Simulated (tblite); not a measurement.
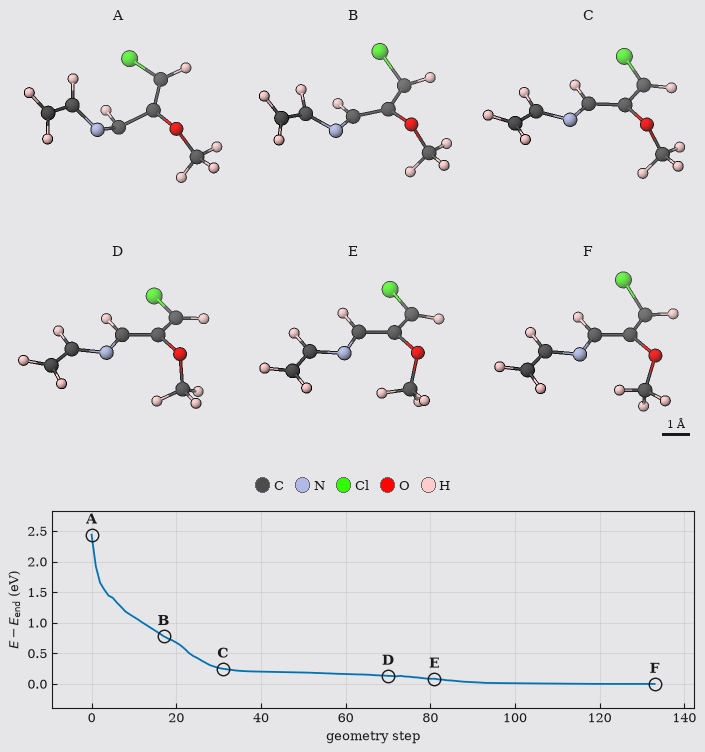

Frames of a relaxation of C6H8ClNO (charge −1, multiplicity 2), marked on the history of the run. Style: ball-and-stick. Shown at a tilt.

Method: tblite 0.8.0, GFN2-xTB geometry optimisation, gas phase. 

Describe the path.

The energy falls by 2.441 eV in 133 geometry steps. The atom that moves furthest after the best rigid fit is an H atom (2.05 Å). Largest moves by element: H 2.05 Å, C 1.16 Å, Cl 1.15 Å, N 0.66 Å, O 0.63 Å. Near-neighbour distances that change, for instance: C–N 1.447 → 1.332 Å, C–C 1.499 → 1.396 Å, C–N 1.399 → 1.337 Å, C–C 1.323 → 1.384 Å. Bond angles that change, for instance: N–C–C 112.1° → 125.5°, C–C–O 123.7° → 111.3°, C–C–H 104.8° → 115.2°. Among other motions, groups turn about C–O by about 40°. Cost: 3.9 s on 1 thread of AMD EPYC, with other jobs on the host. From step 0 to 17: the Cl atom moves most (0.64 Å), energy −1.660 eV. From step 17 to 31: an H atom moves most (0.87 Å), energy −0.532 eV. From step 31 to 70: an H atom moves most (0.76 Å), energy −0.116 eV. From step 70 to 81: H atoms move most (0.69 Å), energy −0.047 eV. From step 81 to 133: Cl and H atoms move most (0.48 Å), energy −0.086 eV.
